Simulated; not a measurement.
# YF6 (element-swapped structure): how the settings move a single-point run

How sensitive is a single-point run of YF6 (element-swapped structure) to its settings? A reference run comes first, then four runs with altered input.

Computed with an electronic-structure code (reference: DFT PBE, plane waves, PAW, scalar-relativistic, no spin polarisation, unless a step's input says otherwise).

## (1) Starting point

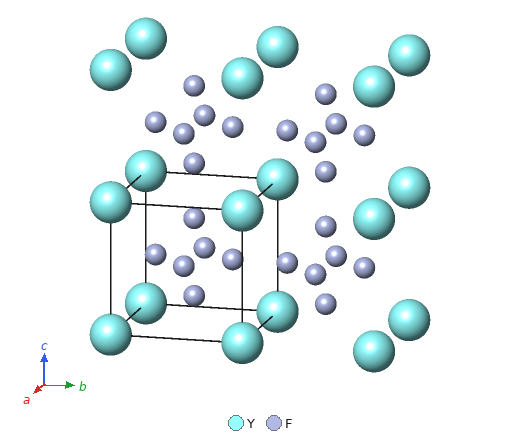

Start, viewed slightly off an axis; yttrium light teal, fluorine light blue. 1×2×2 cells are drawn. Atoms on the faces are drawn again on the opposite ones.

Structure file:

```
CELL_PARAMETERS angstrom
4.61833 0.00000 0.00000
0.00000 4.61833 0.00000
0.00000 0.00000 4.61833
ATOMIC_POSITIONS crystal
Y 0.00000 0.00000 0.00000
F 0.50000 0.50000 0.20700
F 0.50000 0.50000 0.79300
F 0.20700 0.50000 0.50000
F 0.79300 0.50000 0.50000
F 0.50000 0.20700 0.50000
F 0.50000 0.79300 0.50000
```

## (2) Baseline

File input.yaml:

```yaml
crystal:
  lattice:
    - [4.618334, 0.0, 0.0]
    - [0.0, 4.618334, 0.0]
    - [0.0, 0.0, 4.618334]
  atoms:
    - { symbol: "Y", position: [0.0, 0.0, 0.0] }
    - { symbol: F, position: [0.5, 0.5, 0.207] }
    - { symbol: F, position: [0.5, 0.5, 0.793] }
    - { symbol: F, position: [0.207, 0.5, 0.5] }
    - { symbol: F, position: [0.793, 0.5, 0.5] }
    - { symbol: F, position: [0.5, 0.207, 0.5] }
    - { symbol: F, position: [0.5, 0.793, 0.5] }
  symmetry: { tolerance: 0.0003 }
kpoints:
  mp_grid: { grid: [4, 4, 4], shift: [0, 0, 0] }
magnetization:
  spin_polarized: false
scf:
  occupations: { method: fermi_dirac }
hamiltonian:
  pseudopotentials: { kind: paw }
  xc: pbe
basis:
  ecutwfc: 420
output:
  forces: true
  stress: true
  eigenvalues: true
```

Launch:

```
> dft run input.yaml --threads 1 --pin off --max-ram 2560MiB --backend cpu --events-out ev --progress --plain --runs-dir out
```

The program printed (excerpt; [...] marks lines left out):

```text
Warning: RAYON_NUM_THREADS=1 ignored (pool sized by the plan → 1); use --threads N
[...]
Pseudopotentials: kind: paw
Pseudopotential: Y, paw, valence charge 11, recommended cutoff 420 eV (normal), Y.paw
Pseudopotential: F, paw, valence charge 7, recommended cutoff 420 eV (normal), F.paw
Functional definition: PBE
[...]
Crystal: 7 atoms, lattice volume = 98.504 Å³
Basis set: ecut = 420 eV, 1935 PW (Γ), exchange–correlation on 64×64×64 points (8 copies of the dense FFT grid, shifted against one another)
Bands: 34, of which v1, the nominal top of the filled ones, is band 27 counted from 1 (26 counted from 0)
Symmetry: 48 space group operations
Space group: Pm-3m (ITA 221), of the structure as read, at distance tolerance 1.4e-3 Å
k-points: 10 of 64
[...]
SCF iter   1: F=—  HF=-8680.175145 eV  |F-HF|=—  |Δ(HF+E_count)|=         —  Δρ=1.72e-2  dr2=6.26e-1  ethr=1.77e-3  ⟨swp⟩=5.1  Hψ=1141  notcnv=0
[...]
SCF iter  10: F=-8680.105793 eV  HF=-8680.105793 eV  |F-HF|=1.89e-8  |Δ(HF+E_count)|=   1.94e-8  Δρ=3.04e-6  dr2=2.08e-8  ethr=1.89e-10  ⟨swp⟩=9.4  Hψ=1559  notcnv=0
[...]
SCF converged after 10 iterations
Free energy (F): -8680.105793 eV
[...]
E sigma→0 (E₀):  -8680.012565 eV
Entropy (-TS):   -0.186457 eV (-26.637 meV/atom)
Fermi energy:    5.293010 eV
[...]
--- Forces (eV/Å), atoms counted from 1 ---
  atom   1  Y     -0.00000000     0.00000000     0.00000000
  atom   2  F     -0.00000000     0.00000000    -6.58952271
  atom   3  F     -0.00000000     0.00000000     6.58952271
  atom   4  F     -6.58952271     0.00000000     0.00000000
  atom   5  F      6.58952271    -0.00000000     0.00000000
  atom   6  F     -0.00000000    -6.58952271     0.00000000
  atom   7  F      0.00000000     6.58952271     0.00000000
[...]
--- Stress (GPa, compression-positive) ---
       22.593576       0.000000       0.000000
       -0.000000      22.593576       0.000000
        0.000000       0.000000      22.593576
  P = ⅓ Tr σ = 22.5936 GPa (225.936 kbar)
--- Band table (eV; the first three rows and the last of 10) ---
[...]
```

It took 3 s on 1 thread of Arm Neoverse V1, shared host; peak memory 0.33 GiB.

## (3) Variant: xc lda

Edit input.yaml of step 2 so:

```diff
@@ -22,3 +22,3 @@
   pseudopotentials: { kind: paw }
-  xc: pbe
+  xc: lda
 basis:
```

Launch:

```
> dft run input.yaml --threads 1 --pin off --max-ram 2560MiB --backend cpu --events-out ev --progress --plain --runs-dir out
```

The program printed (excerpt; [...] marks lines left out):

```text
Warning: RAYON_NUM_THREADS=1 ignored (pool sized by the plan → 1); use --threads N
[...]
[... 3 set-up lines as earlier in the session ...]
Functional definition: SPW92
[...]
Crystal: 7 atoms, lattice volume = 98.504 Å³
Basis set: ecut = 420 eV, 1935 PW (Γ)
Bands: 34, of which v1, the nominal top of the filled ones, is band 27 counted from 1 (26 counted from 0)
[... 2 set-up lines as earlier in the session ...]
k-points: 10 of 64
[...]
SCF iter   1: F=—  HF=-8489.824050 eV  |F-HF|=—  |Δ(HF+E_count)|=         —  Δρ=1.72e-2  dr2=1.57e-1  ethr=1.77e-3  ⟨swp⟩=5.1  Hψ=1101  notcnv=0
[...]
SCF iter   7: F=-8489.768568 eV  HF=-8489.768568 eV  |F-HF|=2.80e-8  |Δ(HF+E_count)|=   1.15e-8  Δρ=7.08e-6  dr2=3.93e-8  ethr=1.89e-10  ⟨swp⟩=4.8  Hψ=1185  notcnv=0
[...]
SCF converged after 7 iterations
Free energy (F): -8489.768568 eV
[...]
E sigma→0 (E₀):  -8489.677191 eV
Entropy (-TS):   -0.182753 eV (-26.108 meV/atom)
Fermi energy:    4.873582 eV
[...]
--- Forces (eV/Å), atoms counted from 1 ---
  atom   1  Y     -0.00000000     0.00000000    -0.00000000
  atom   2  F      0.00000000     0.00000000    -5.94463880
  atom   3  F      0.00000000     0.00000000     5.94463880
  atom   4  F     -5.94463880    -0.00000000     0.00000000
  atom   5  F      5.94463880     0.00000000    -0.00000000
  atom   6  F      0.00000000    -5.94463880     0.00000000
  atom   7  F     -0.00000000     5.94463880     0.00000000
[...]
--- Stress (GPa, compression-positive) ---
       14.537014      -0.000000       0.000000
       -0.000000      14.537014       0.000000
        0.000000       0.000000      14.537014
  P = ⅓ Tr σ = 14.5370 GPa (145.370 kbar)
--- Band table (eV; the first three rows and the last of 10) ---
[...]
```

Wall time 2.1 s (1 thread of Arm Neoverse V1, shared host); peak memory 0.31 GiB.

A change of functional puts the total energy on another scale; the pressure goes from 22.6 to 14.5 GPa and the largest force goes from 6.59 to 5.94 eV/Å. At this fixed cell a lower pressure means that this functional prefers a smaller volume than the reference. Cost: 7 SCF cycles against 10, 2.1 s against 3 s.

## (4) Changing settings: starting moments, spin_polarized true, preconditioner none

File input.yaml:

```yaml
crystal:
  lattice:
    - [4.618334, 0.0, 0.0]
    - [0.0, 4.618334, 0.0]
    - [0.0, 0.0, 4.618334]
  atoms:
    - { symbol: "Y", position: [0.0, 0.0, 0.0], spin: 0.2 }
    - { symbol: F, position: [0.5, 0.5, 0.207], spin: 0.2 }
    - { symbol: F, position: [0.5, 0.5, 0.793], spin: 0.2 }
    - { symbol: F, position: [0.207, 0.5, 0.5], spin: 0.2 }
    - { symbol: F, position: [0.793, 0.5, 0.5], spin: 0.2 }
    - { symbol: F, position: [0.5, 0.207, 0.5], spin: 0.2 }
    - { symbol: F, position: [0.5, 0.793, 0.5], spin: 0.2 }
  symmetry: { tolerance: 0.0003 }
kpoints:
  mp_grid: { grid: [4, 4, 4], shift: [0, 0, 0] }
magnetization:
  spin_polarized: true
scf:
  occupations: { method: fermi_dirac }
  mixing: { preconditioner: none }
hamiltonian:
  pseudopotentials: { kind: paw }
  xc: pbe
basis:
  ecutwfc: 420
output:
  forces: true
  stress: true
  eigenvalues: true
  write_density: true
  write_potential: true
  elf: true
  volumetric_format: npy
```

Launch:

```
> dft run input.yaml --threads 1 --pin off --max-ram 2560MiB --backend cpu --events-out ev --progress --plain --runs-dir out
```

The program printed (excerpt; [...] marks lines left out):

```text
Warning: RAYON_NUM_THREADS=1 ignored (pool sized by the plan → 1); use --threads N
[...]
[... 4 set-up lines as earlier in the session ...]
[...]
Crystal: 7 atoms, lattice volume = 98.504 Å³
Basis set: ecut = 420 eV, 1935 PW (Γ), exchange–correlation on 64×64×64 points (8 copies of the dense FFT grid, shifted against one another)
Bands: 35, of which v1, the nominal top of the filled ones, is band 27 counted from 1 (26 counted from 0)
[... 2 set-up lines as earlier in the session ...]
Magnetic group: BNS 221.92 (UNI 1594), of the structure as read, at distance tolerance 1.4e-3 Å
k-points: 10 of 64
[...]
Starting moments: Σ|m| = 1.4 μB on 7 of 7 sites
[...]
WARN: the starting moments were not kept: the SCF closed with an absolute magnetisation of 4.7e-5 μB, where they sum to 1.4 μB in size (7 sites). That is at most 0.1 of that sum. Measured as dr2_m measures the in/out step, that magnetisation stands 2.3e-10 eV from none, at or under the [...]
Spin contamination: 0.0000 ħ² per cell (⟨S²⟩ above its minimum at these occupations)
Per-site moments (μB) at R_I (Å): [(2.4990057527076564e-5, 1.4036176220938417), (-1.9132617458200376e-6, 0.78869598885), (-1.9132617457873624e-6, 0.78869598885), (-1.9132617457491507e-6, 0.78869598885), (-1.9132617457156768e-6, 0.78869598885), (-1.913261745792992e-6, 0.78869598885), [...]
Free energy (F): -8680.105793 eV
[...]
E sigma→0 (E₀):  -8680.012570 eV
Entropy (-TS):   -0.186446 eV (-26.635 meV/atom)
Fermi energy:    5.293008 eV
[...]
--- Forces (eV/Å), atoms counted from 1 ---
  atom   1  Y     -0.00000000     0.00000000     0.00000000
  atom   2  F      0.00000000    -0.00000000    -6.58956131
  atom   3  F      0.00000000    -0.00000000     6.58956131
  atom   4  F     -6.58956131     0.00000000     0.00000000
  atom   5  F      6.58956131    -0.00000000     0.00000000
  atom   6  F     -0.00000000    -6.58956131     0.00000000
  atom   7  F      0.00000000     6.58956131     0.00000000
[...]
--- Stress (GPa, compression-positive) ---
       22.593765       0.000000       0.000000
       -0.000000      22.593765       0.000000
        0.000000       0.000000      22.593765
  P = ⅓ Tr σ = 22.5938 GPa (225.938 kbar)
--- Band table (eV; the first three rows and the last of 20) ---
[...]
```

Run time: 9.6 s. Hardware: 1 thread of Arm Neoverse V1, shared host; peak memory 0.36 GiB.

With the changed spin polarisation and mixing the energy stays within 0.5 meV/atom: no moment survives, so both runs end on the same non-magnetic state.

## (5) Changed: preconditioner none

Edit input.yaml of step 2 so:

```diff
@@ -20,2 +20,3 @@
   occupations: { method: fermi_dirac }
+  mixing: { preconditioner: none }
 hamiltonian:
```

Launch:

```
> dft run input.yaml --threads 1 --pin off --max-ram 2560MiB --backend cpu --events-out ev --progress --plain --runs-dir out
```

The program printed (excerpt; [...] marks lines left out):

```text
Warning: RAYON_NUM_THREADS=1 ignored (pool sized by the plan → 1); use --threads N
[...]
[... 4 set-up lines as earlier in the session ...]
[...]
Crystal: 7 atoms, lattice volume = 98.504 Å³
Basis set: ecut = 420 eV, 1935 PW (Γ), exchange–correlation on 64×64×64 points (8 copies of the dense FFT grid, shifted against one another)
Bands: 34, of which v1, the nominal top of the filled ones, is band 27 counted from 1 (26 counted from 0)
[... 2 set-up lines as earlier in the session ...]
k-points: 10 of 64
[...]
SCF iter   1: F=—  HF=-8680.175145 eV  |F-HF|=—  |Δ(HF+E_count)|=         —  Δρ=1.72e-2  dr2=6.26e-1  ethr=1.77e-3  ⟨swp⟩=5.1  Hψ=1141  notcnv=0
[...]
SCF iter  14: F=-8680.105793 eV  HF=-8680.105793 eV  |F-HF|=5.01e-8  |Δ(HF+E_count)|=   8.75e-9  Δρ=5.70e-6  dr2=5.78e-8  ethr=1.89e-10  ⟨swp⟩=2.0  Hψ=1112  notcnv=0
[...]
SCF converged after 14 iterations
Free energy (F): -8680.105793 eV
[...]
E sigma→0 (E₀):  -8680.012578 eV
Entropy (-TS):   -0.186430 eV (-26.633 meV/atom)
Fermi energy:    5.292990 eV
[...]
--- Forces (eV/Å), atoms counted from 1 ---
  atom   1  Y     -0.00000000    -0.00000000    -0.00000000
  atom   2  F      0.00000000     0.00000000    -6.58962793
  atom   3  F      0.00000000     0.00000000     6.58962793
  atom   4  F     -6.58962793     0.00000000     0.00000000
  atom   5  F      6.58962793    -0.00000000     0.00000000
  atom   6  F     -0.00000000    -6.58962793     0.00000000
  atom   7  F      0.00000000     6.58962793     0.00000000
[...]
--- Stress (GPa, compression-positive) ---
       22.594090       0.000000       0.000000
       -0.000000      22.594090       0.000000
        0.000000       0.000000      22.594090
  P = ⅓ Tr σ = 22.5941 GPa (225.941 kbar)
--- Band table (eV; the first three rows and the last of 10) ---
[...]
```

It took 3.8 s on 1 thread of Arm Neoverse V1, shared host; peak memory 0.33 GiB.

The changed mixing doesn't alter the result here (within 0.5 meV/atom). Cost: 14 SCF cycles against 10.

## (6) Changing settings: mp_grid.grid [3, 3, 3]

Edit input.yaml of step 2 so:

```diff
@@ -15,3 +15,3 @@
 kpoints:
-  mp_grid: { grid: [4, 4, 4], shift: [0, 0, 0] }
+  mp_grid: { grid: [3, 3, 3], shift: [0, 0, 0] }
 magnetization:
```

Launch:

```
> dft run input.yaml --threads 1 --pin off --max-ram 2560MiB --backend cpu --events-out ev --progress --plain --runs-dir out
```

The program printed (excerpt; [...] marks lines left out):

```text
Warning: RAYON_NUM_THREADS=1 ignored (pool sized by the plan → 1); use --threads N
[...]
[... 4 set-up lines as earlier in the session ...]
[...]
Crystal: 7 atoms, lattice volume = 98.504 Å³
Basis set: ecut = 420 eV, 1935 PW (Γ), exchange–correlation on 64×64×64 points (8 copies of the dense FFT grid, shifted against one another)
Bands: 34, of which v1, the nominal top of the filled ones, is band 27 counted from 1 (26 counted from 0)
[... 2 set-up lines as earlier in the session ...]
k-points: 4 of 27
[...]
SCF iter   1: F=—  HF=-8680.159925 eV  |F-HF|=—  |Δ(HF+E_count)|=         —  Δρ=1.92e-2  dr2=6.57e-1  ethr=1.77e-3  ⟨swp⟩=5.5  Hψ=506  notcnv=0
[...]
SCF iter  10: F=-8680.082377 eV  HF=-8680.082377 eV  |F-HF|=6.21e-9  |Δ(HF+E_count)|=   1.52e-8  Δρ=1.90e-6  dr2=6.95e-9  ethr=1.89e-10  ⟨swp⟩=8.8  Hψ=531  notcnv=0
[...]
SCF converged after 10 iterations
Free energy (F): -8680.082377 eV
[...]
E sigma→0 (E₀):  -8679.970839 eV
Entropy (-TS):   -0.223076 eV (-31.868 meV/atom)
Fermi energy:    5.257936 eV
[...]
--- Forces (eV/Å), atoms counted from 1 ---
  atom   1  Y     -0.00000000     0.00000000     0.00000000
  atom   2  F      0.00000000     0.00000000    -6.47185362
  atom   3  F      0.00000000     0.00000000     6.47185362
  atom   4  F     -6.47185362     0.00000000    -0.00000000
  atom   5  F      6.47185362    -0.00000000    -0.00000000
  atom   6  F     -0.00000000    -6.47185362     0.00000000
  atom   7  F      0.00000000     6.47185362     0.00000000
[...]
--- Stress (GPa, compression-positive) ---
       22.738774       0.000000      -0.000000
        0.000000      22.738774       0.000000
        0.000000       0.000000      22.738774
  P = ⅓ Tr σ = 22.7388 GPa (227.388 kbar)
--- Band table (eV) ---
[...]
```

It took 1.5 s on 1 thread of Arm Neoverse V1, shared host; peak memory 0.29 GiB.

Changing the k-point mesh moves the energy by +3.3 meV/atom, and the largest force goes from 6.59 to 6.47 eV/Å. Sampling errors of the energy have no fixed sign. Cost: 1.5 s against 3 s. These settings are too coarse to quote as the system's properties.

## (7) All runs together

```
                                                          run     ending   energy change  pressure (GPa)  gap (eV)  force (eV/Å)  cycles   time
                                                    reference  converged               0            22.6      0.00          6.59      10    3 s
                                                    1: xc lda  converged  not comparable            14.5      0.00          5.94       7  2.1 s
2: starting moments, spin_polarized true, preconditioner none  converged    0.0 meV/atom            22.6      0.00          6.59      16  9.6 s
                                       3: preconditioner none  converged    0.0 meV/atom            22.6      0.00          6.59      14  3.8 s
                                    4: mp_grid.grid [3, 3, 3]  converged   +3.3 meV/atom            22.7      0.00          6.47      10  1.5 s
```

Times don't compare one to one where runs were asked for different outputs or read a saved state (see the inputs); cycles may leave out searches for a lower state.

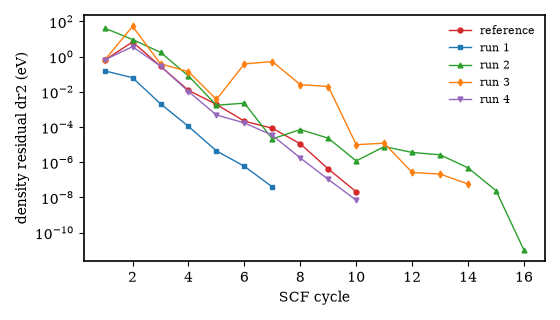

Residual by cycle in the longest SCF loop of each run; runs are numbered as in the table.

What this shows: Of the converged runs whose energies compare with the reference's, «mp_grid.grid [3, 3, 3]» moves the energy most (+3.3 meV/atom). The structure is not at rest: the sound run finds 23 GPa, so these are no properties of the relaxed crystal. 

The reference has limits of its own: its mesh is coarse for a cell with so small a gap or none; the structure is made up and not relaxed.
